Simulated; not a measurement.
# Quasiparticle gap of GeH (hydrogen-terminated (111) film, 2 layers), part 2 of 2

Wanted: the gap of GeH (hydrogen-terminated (111) film, 2 layers) with a many-body correction, and the time that it takes.

PBEsol, then G0W0 on it, plane waves, PAW. Known limits of the many-body steps: finite bands, screening cutoff and k mesh; no spin-orbit coupling in G0W0.

So far. Step 3 (The PBEsol band structure): Over mesh and path the gap is 1.226 eV, direct, at k = Γ. The program's warnings for this run: xc potential rough in thin density.

## Step 4: G0W0 on the 6×6×1 mesh

G0W0 replaces the xc potential by a self-energy built once from the orbitals of the start. Levels are corrected in the window of bands that the input names, at points of the mesh.

This step: G0W0 on PBEsol, plane waves, PAW; PAW set soft_1.

Contents of input.yaml:

```yaml
crystal:
  lattice:
    - [4.000810168, 0.0, 0.0]
    - [2.000405084, 3.4648032412, 0.0]
    - [0.0, 0.0, 30.9]
  atoms:
    - { symbol: Ge, position: [0.6666666667, 0.6666666667, 0.4880669943] }
    - { symbol: Ge, position: [0.0, 1.0, 0.5119330057] }
    - { symbol: H, position: [0.6666666667, 0.6666666667, 0.4380182977] }
    - { symbol: H, position: [0.0, 1.0, 0.5619817023] }
  periodic: [true, true, false]
kpoints:
  mp_grid: { grid: [6, 6, 1] }
hamiltonian:
  xc: pbesol
  pseudopotentials: { kind: paw, paw: { folder: soft_1 }, xc_functional: pbe }
scf:
  occupations: { method: fixed }
  convergence: { dr2_threshold: 1.0e-10 }
gw:
  n_empty_bands: 631
  ecut_chi: 75.0
  qp_bands: [v2, c2]
  qp_kpoints: band_edges
  screening: { model: contour_deformation }
```

Launch:

```
dft run input.yaml --threads 3 --pin off --max-ram 92160MiB --backend cuda --events-out ev --progress --plain --runs-dir out --devices 1 --max-vram 13GiB
```

Numbers of over 12 decimals in the logs are rounded to 6 here.

Log:

```text
GPUs: using 1 of 1 available (devices: 1).
[...]
GPU FFT provider: cuFFT
GPU libraries: cuBLAS 13.8.2, cuFFT 12.4.0, cuSOLVER 12.3.4
Crystal: 4 atoms, lattice volume = 428.336 Å³
Basis set: ecut = 420 eV, 8419 PW (Γ)
Bands: 19, of which v1, the nominal top of the filled ones, is band 15 counted from 1 (14 counted from 0)
Symmetry: 12 space group operations
[...]
k-points: 7 of 36
[...]
GPU buffer pool allocated for 157464 grid points (all kernels)
[...]
SCF iter   1: F=—  HF=-8538.303749 eV  |F-HF|=—  |Δ(HF+E_count)|=         —  Δρ=2.13e-2  dr2=1.68e0  ethr=3.10e-3  ⟨swp⟩=6.7  Hψ=642  notcnv=0  defer=9
[...]
SCF iter   9: F=-8537.787209 eV  HF=-8537.787209 eV  |F-HF|=4.91e-11  |Δ(HF+E_count)|=   1.43e-9  Δρ=7.57e-8  dr2=2.05e-11  ethr=1.00e-12  ⟨swp⟩=12.0  Hψ=777  notcnv=0
SCF 1 converged in 9 iterations: F = -8537.787209 eV  dr2 = 2.05e-11
[...]
NSCF: frozen V_eff on 7 k-points
the band table was solved once the SCF had ended and its energy, with any forces and stress, was formed, with the checks that follow a solve (961 applications of the Hamiltonian). They found nothing against the state; the energy, forces and stress were not computed again (output.eigenvalues in the input reference)
[...]
G₀W₀ screening: q 1/7
[... further progress lines ...]
SCF converged after 9 iterations
Free energy (F): -8537.787209 eV
[...]
Internal energy: -8537.787209 eV  (E = F + TS)
E sigma→0 (E₀):  -8537.787209 eV
Fermi energy:    -4.843838 eV
[...]
--- Band table (eV; the first three rows and the last of 7) ---
  k-point 0: bands = [... 11 lower, -11.1230, -7.3154, -4.8438, -4.8438, -3.6176, -1.0615, -0.6769, -0.6769]
  k-point 1: bands = [... 11 lower, -11.1518, -7.3463, -6.9018, -5.3886, -2.3454, -0.8013 (-0.8013°), -0.6458, 0.1622]
  k-point 2: bands = [... 11 lower, -11.7165, -8.3878, -7.4688, -6.1364, -2.7713, -0.6516, -0.2289, 0.8169]
  k-point 6: bands = [... 11 lower, -13.3433, -8.2614, -7.9296, -7.9296, -0.6259, -0.2737, -0.2737, 2.1412]
  ° read free of the cell's end (the report's vacuum.weakly_bound_levels)
--- G₀W₀: contour deformation, 7 samples at zero and on the imaginary axis and 2 off it, 36 q-points, 631 empty bands' worth ---
  eigenvalues of the whole cell's RPA ε∞ on this k-mesh (on a slab, of 1 + 4πα/V) = 1.1161, 4.1480, 4.1480; static W/v taken at q = 0 is 0.480380
  gw.qp_kpoints: band_edges: 5 of 7 stored k-points solved, in 1 pass; an edge of the gap read off the rows below is read off those points alone
    valence top: of the k-points left out ik 5 came nearest to being solved in a further pass, in band 15 (counted from 1, as in the quasiparticle table): it holds the edge there only if its correction is more favourable than any solved in that band by at least 2.430 eV; those differ by 0.088 eV
    conduction bottom: of the k-points left out ik 5 came nearest to being solved in a further pass, in band 16 (counted from 1, as in the quasiparticle table): it holds the edge there only if its correction is more favourable than any solved in that band by at least 2.184 eV; those differ by 0.184 eV
  `?` marks the rows in doubt; gw_qp.tsv's column doubts and the gw_qp event give each row's grounds
    ik  band        ε_KS         Σx   Σc(E_QP)       V_xc       Z   E_QP_lin       E_QP  E_QP is
     0    14     -4.8438   -15.4570     0.8488   -14.1370  0.7018    -5.3340    -5.3151  root
     0    15     -4.8438   -15.4570     0.8488   -14.1370  0.7018    -5.3340    -5.3151  root
     0    16     -3.6176   -10.3999    -3.1906   -14.2124  0.7115    -2.9584    -2.9957  root
     0    17     -1.0615    -3.2218    -2.5447    -6.1357  0.7581    -0.6823    -0.6923  root
     1    14     -6.9018   -15.2664     1.5043   -13.2418  0.6802    -7.4507    -7.4221  root
     1    15     -5.3886   -15.2251     1.0136   -13.7151  0.6970    -5.9060    -5.8850  root
     1    16     -2.3454    -8.7777    -3.4695   -12.7916  0.7064    -1.7742    -1.8010  root
     1    17     -0.8013    -3.7242    -2.7651    -6.9263  0.7494    -0.3489    -0.3643  root
     2    14     -7.4688   -16.1895     2.6532   -12.6157  0.6767    -8.4998    -8.3894  root ?
     2    15     -6.1364   -15.1748     1.3391   -13.2969  0.6891    -6.7009    -6.6751  root
     2    16     -2.7713    -7.8350    -3.4004   -11.7170  0.7110    -2.2699    -2.2898  root
     2    17     -0.6516    -4.7261    -3.4536    -8.6422  0.7208    -0.1708    -0.1891  root
     3    14     -7.6488   -16.0815     2.6607   -12.5156  0.6744    -8.6594    -8.5540  root ?
     3    15     -6.4266   -15.1833     1.4706   -13.1589  0.6866    -7.0089    -6.9805  root
     3    16     -2.8985    -8.0641    -3.3971   -11.9397  0.7096    -2.4006    -2.4201  root
     3    17     -1.1293    -4.6743    -3.4179    -8.5156  0.7216    -0.6909    -0.7058  root
     4    14     -7.4739   -16.1286     2.6448   -12.5659  0.6764    -8.5012    -8.3918  root ?
     4    15     -6.5005   -14.7577     1.4098   -12.7886  0.6850    -7.0894    -7.0598  root
     4    16     -1.0448    -5.6398    -3.3513    -9.4290  0.7200    -0.5907    -0.6069  root
     4    17     -0.9869    -8.5947    -3.9899   -13.1836  0.6884    -0.3511    -0.3879  root
```

Elapsed: 37 s, on 1 × NVIDIA H100 80GB HBM3 (shared by 6 runs) with 3 threads of AMD EPYC 7R13 (Zen 3), shared host; peak memory 2.3 GiB.

Numbers from this step:

- bands summed: 646
- plane waves in the screening matrix: 613
- q-points in the mesh: 36
- G0W0 gap over the corrected points: 2.319 eV
- k of the valence top: 0, 0, 0
- k of the conduction bottom: 0, 0, 0
- starting gap on the mesh: 1.226 eV
- Z at the valence top: 0.7018
- Z at the conduction bottom: 0.7115
- least direct G0W0 gap over the corrected points: 2.319 eV

Over 5 of 7 irreducible mesh points the G0W0 gap is 2.319 eV, direct, at k = Γ. The PBEsol gap of this run on the mesh is 1.226 eV. The two states that bound the G0W0 gap lie that far apart at the start, so the correction of the gap is 2.319 − 1.226 = +1.093 eV. The program marks 3 of the 20 corrected levels as in doubt (energies apart), neither edge state among them.

Labels follow the order of the start: v1 is the top filled band, c1 the lowest empty one; levels that stay degenerate share a row, the window can cut a multiplet, doubted levels are not marked in this list, bands outside the window were not corrected, and the list may be a part of the corrected levels. Levels before and after the correction, in eV, zero at the valence-band top of each column:

```
           conduction bottom  valence top
Kohn-Sham               1.23         0.00
     G0W0               2.32         0.00
```

```
             level  occupation  energy (eV)
Kohn-Sham  Γ v2-v1           2        0.000
Kohn-Sham     Γ c1           0        1.226
Kohn-Sham     Γ c2           0        3.782
     G0W0  Γ v2-v1           2        0.000
     G0W0     Γ c1           0        2.319
     G0W0     Γ c2           0        4.623
```

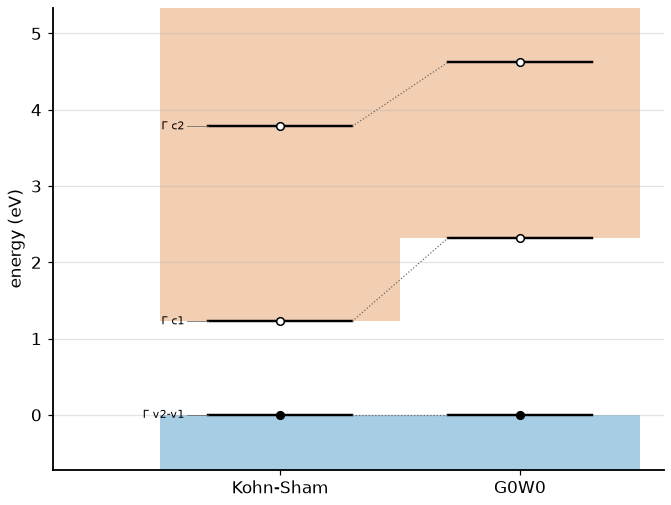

Levels before and after the correction. Shaded: valence and conduction bands. Filled marks are occupied levels, open marks empty ones.

The parts of the quasiparticle energy for the two states that bound the G0W0 gap, in eV on the run's own scale (QP = start + Σx + Σc − Vxc, with Σc at the quasiparticle energy):

```
             edge  k  band   start       Σx      Σc      Vxc      Z      QP
      valence top  Γ    14  −4.844  −15.457   0.849  −14.137  0.702  −5.315
conduction bottom  Γ    16  −3.618  −10.400  −3.191  −14.212  0.712  −2.996
```

## Step 5: Spin-orbit coupling in PBEsol

This run has two-component orbitals with spin-orbit coupling.

This step: DFT, PBEsol with spin-orbit coupling, plane waves, PAW; PAW set soft_1.

Contents of input.yaml:

```yaml
crystal:
  lattice:
    - [4.000810168, 0.0, 0.0]
    - [2.000405084, 3.4648032412, 0.0]
    - [0.0, 0.0, 30.9]
  atoms:
    - { symbol: Ge, position: [0.6666666667, 0.6666666667, 0.4880669943] }
    - { symbol: Ge, position: [0.0, 1.0, 0.5119330057] }
    - { symbol: H, position: [0.6666666667, 0.6666666667, 0.4380182977] }
    - { symbol: H, position: [0.0, 1.0, 0.5619817023] }
  periodic: [true, true, false]
kpoints:
  mp_grid: { grid: [6, 6, 1] }
  band_path:
    path: [[0.0, 0.0, 0.0], [0.5, 0.0, 0.0], [0.6666666667, 0.3333333333, 0.0]]
    npoints: 1
hamiltonian:
  xc: pbesol
  pseudopotentials: { kind: paw_fr, paw: { folder: soft_1 }, xc_functional: pbe }
scf:
  occupations: { method: fermi_dirac, width: 0.02 }
  n_extra_bands: 10
magnetization:
  noncollinear: true
  spin_orbit: true
output:
  eigenvalues: true
  forces: true
  stress: true
```

Log:

```text
[...]
GPUs: using 1 of 1 available (devices: 1).
[...]
non-collinear run that drives no moment, with spin-orbit: no starting moment large enough to seed its density (crystal.atoms[].spin), no starting occupations that ask for one, no magnetisation constraint and no magnetic field, so the semilocal B_xc is pinned to zero
[...]
GPU FFT provider: cuFFT
GPU libraries: cuBLAS 13.8.2, cuFFT 12.4.0, cuSOLVER 12.3.4
Crystal: 4 atoms, lattice volume = 428.336 Å³
Basis set: ecut = 420 eV, 8419 PW (Γ), exchange–correlation on 54×54×432 points (8 copies of the dense FFT grid, shifted against one another)
Bands: 40, of which v1, the nominal top of the filled ones, is band 30 counted from 1 (29 counted from 0)
Symmetry: 12 space group operations + 12 with time reversal
[...]
k-points: 7 of 36
Projection manifold: j_resolved (fully-relativistic pseudo-atomic orbitals)
[...]
GPU buffer pool allocated for 157464 grid points (all kernels)
[...]
SCF iter   1: F=—  HF=-8538.494309 eV  |F-HF|=—  |Δ(HF+E_count)|=         —  Δρ=2.13e-2  dr2=1.69e0  dr2_m=0.00e0 (ungated)  ethr=3.10e-3  |M|=0.00e0 ∫|m|=0.00e0 μB  |m|>n=0.0e0 m-floor=0.0e0 τ_xc=0.0e0  β_m=0.30  ⟨swp⟩=13.3  Hψ=942  notcnv=0
[...]
SCF iter   8: F=-8537.975478 eV  HF=-8537.975478 eV  |F-HF|=1.48e-8  |Δ(HF+E_count)|=   2.29e-7  Δρ=7.85e-7  dr2=2.71e-9  dr2_m=0.00e0 (ungated)  ethr=3.33e-10  |M|=0.00e0 ∫|m|=0.00e0 μB  |m|>n=0.0e0 m-floor=0.0e0 τ_xc=0.0e0  ⟨swp⟩=22.4  Hψ=1000  notcnv=0
SCF 1 converged in 8 iterations: F = -8537.975478 eV  dr2 = 2.71e-9
[...]
SCF converged after 8 iterations
Magnetization: |M| = 0.0000 μB,  M = (+0.0000, +0.0000, +0.0000) μB
Absolute magnetization: 0.0000 μB (∫|m|)
  site 0: m = (+0.0000, +0.0000, +0.0000) μB, |m| = 0.0000 μB  (R = 0.64 Å)
  site 1: m = (+0.0000, +0.0000, +0.0000) μB, |m| = 0.0000 μB  (R = 0.64 Å)
  site 2: m = (+0.0000, +0.0000, +0.0000) μB, |m| = 0.0000 μB  (R = 0.64 Å)
  site 3: m = (+0.0000, +0.0000, +0.0000) μB, |m| = 0.0000 μB  (R = 0.64 Å)
Free energy (F): -8537.975478 eV
[...]
Internal energy: -8537.975478 eV  (E = F + TS)
E sigma→0 (E₀):  -8537.975478 eV
Fermi energy:    -4.181514 eV
[...]
--- Forces (eV/Å), atoms counted from 1 ---
  atom   1  Ge     0.00000000     0.00000000    -0.01573725
  atom   2  Ge     0.00000000    -0.00000000     0.01573725
  atom   3  H      0.00000000    -0.00000000     0.00790305
  atom   4  H     -0.00000000     0.00000000    -0.00790305
  max |Σ_I F_I| component: 9.25e-18 eV/Å
--- 2D stress c σ (N/m, compression-positive) ---
        0.153735      -0.000000       0.000000
        0.000000       0.153735       0.000000
        0.000000       0.000000       0.000000
  P = ½ c Tr σ = 0.1537 N/m
--- Band table (eV; the first three rows and the last of 7) ---
  k-point 0: bands = [... 26 lower, -4.9406, -4.9406, -4.7466, -4.7466, -3.6165, -3.6165, -1.0672 (-1.0673°), -1.0672 (-1.0673°), ... 6 higher]
  k-point 1: bands = [... 26 lower, -6.9011, -6.9011, -5.3870, -5.3870, -2.3457, -2.3457, -0.8026 (-0.8026°), -0.8026 (-0.8026°), ... 6 higher]
  k-point 2: bands = [... 26 lower, -7.4713, -7.4713, -6.1349, -6.1349, -2.7704, -2.7704, -0.6510, -0.6510, ... 6 higher]
  k-point 6: bands = [... 26 lower, -7.9416, -7.9416, -7.9113, -7.9113, -0.6254, -0.6254, -0.2840, -0.2840, ... 6 higher]
  ° read free of the cell's end (the report's vacuum.weakly_bound_levels)
```

Wall time 12 s (1 × NVIDIA H100 80GB HBM3 (shared by 6 runs) with 3 threads); peak memory 1 GiB; 8.8 s of CPU time.

Numbers from this step:

```
gap                             : 1.130 eV
valence top at                  : Γ
conduction bottom at            : Γ
least direct gap                : 1.130 eV
cell height                     : 30.9 Å
thickness between outer atoms   : 3.830 Å
ionisation potential (top face) : 4.746 eV
electron affinity (top face)    : 3.616 eV
```

Over mesh and listed points the gap is 1.130 eV, direct, at k = Γ. PBEsol+SOC against PBEsol: 1.130 − 1.226 = −0.096 eV, with the same mesh, set of files (read in its fully relativistic form for the spin-orbit run) and cutoff, and both edges at the same k points. The spin-orbit run sees mesh and listed points alone, so its gap is an upper bound: the coupling can move an edge off these points, and the change over the zone, its sign included where it is small, is not known.

## Step 6: Side by side

Each gap is the least one over the points named; times are wall times on shared hosts, not benchmarks. A G0W0 time includes the run's own self-consistent start. Runs with listed points see these and the mesh alone, so an edge that moves elsewhere is missed. Rows marked * are further runs, not shown as steps, whose inputs differ from the G0W0 step on the same start in the columns given; solver thresholds can differ too. Rows marked ? have an edge level that the program doubts.

```
        level   mesh       files, cutoff  bands summed, screening                          points  gap (eV)  valence top  conduction bottom  least direct gap (eV)  time
       PBEsol  6×6×1  soft_1 PAW, 420 eV                        -                   mesh and path     1.226            Γ                  Γ                  1.226  12 s
   PBEsol+SOC  6×6×1  soft_1 PAW, 420 eV                        -          mesh and listed points     1.130            Γ                  Γ                  1.130  12 s
G0W0@PBEsol*?  6×6×1  soft_1 PAW, 420 eV               270, 41 eV  5 of 7 irreducible mesh points     2.224            Γ                  Γ                  2.224  23 s
  G0W0@PBEsol  6×6×1  soft_1 PAW, 420 eV               646, 75 eV  5 of 7 irreducible mesh points     2.319            Γ                  Γ                  2.319  37 s
```

## Step 7: What came out

```
PBEsol gap over mesh and path                       : 1.226 eV, direct, at k = Γ
G0W0@PBEsol gap over 5 of 7 irreducible mesh points : 2.319 eV, direct, at k = Γ
PBEsol+SOC gap over mesh and listed points          : 1.130 eV
GW settings                                         : 6×6×1 mesh, 631 empty bands, screening to 75 eV, PAW set soft_1 files
known limits                                        : finite bands, screening cutoff and k mesh; no spin-orbit coupling in G0W0
```

**Reading.** Over 5 of 7 irreducible mesh points the G0W0 gap is 2.319 eV, direct, at k = Γ. The PBEsol gap of this run on the mesh is 1.226 eV. The two states that bound the G0W0 gap lie that far apart at the start, so the correction of the gap is 2.319 − 1.226 = +1.093 eV. The valence state moves by −5.315 − (−4.844) = −0.471 eV and the conduction state by −2.996 − (−3.618) = +0.622 eV, on the run's own scale; how far single levels stand from their limit in bands is not shown. Both edges that PBEsol shows over mesh and path lie at k points where levels were corrected. Levels at other points were not corrected, so a lower G0W0 gap elsewhere in the zone is not ruled out. From 270 bands and 41 eV to 646 bands and 75 eV the gap moves by 2.319 − 2.224 = +0.095 eV; bands and screening cutoff rise together, so their parts are not told apart. Two runs can't test a law of convergence, so the limit is not known. PBEsol+SOC against PBEsol: 1.130 − 1.226 = −0.096 eV, with the same mesh, set of files (read in its fully relativistic form for the spin-orbit run) and cutoff, and both edges at the same k points. The spin-orbit run sees mesh and listed points alone, so its gap is an upper bound: the coupling can move an edge off these points, and the change over the zone, its sign included where it is small, is not known. What spin-orbit coupling does to the G0W0 levels was not computed, so no sum with the G0W0 gap is formed. For the G0W0 step: the program marks 3 of the 20 corrected levels as in doubt (energies apart), neither edge state among them. The G0W0 runs are scalar-relativistic. No pair of G0W0 runs that differ in the mesh alone is shown (6×6×1 is a supercell whose nearest images lie 24 Å apart), so the error from the mesh is not known here. G0W0 is shown with one set of atomic data (soft_1 PAW), so the error from the files is not known here.

[Paths, hosts, dates, memory and timing lines, banners, echoed tables and standing remarks are left out of the program output.]

[Logs are printed without paths, hosts, clocks, repeated set-up lines and the standing remarks that a program may print on its own settings, such as how far it seeks lower states.]

[Runs of the session that timed out or met a known fault of the program may be left out.]

[Cells called generated may have been cut or substituted from an entry of the Crystallography Open Database or the Materials Project.]

[Hosts, paths, dates, database ids (printed as entryN), source tags and the programs' standing remarks are cut or masked in the printed files.]
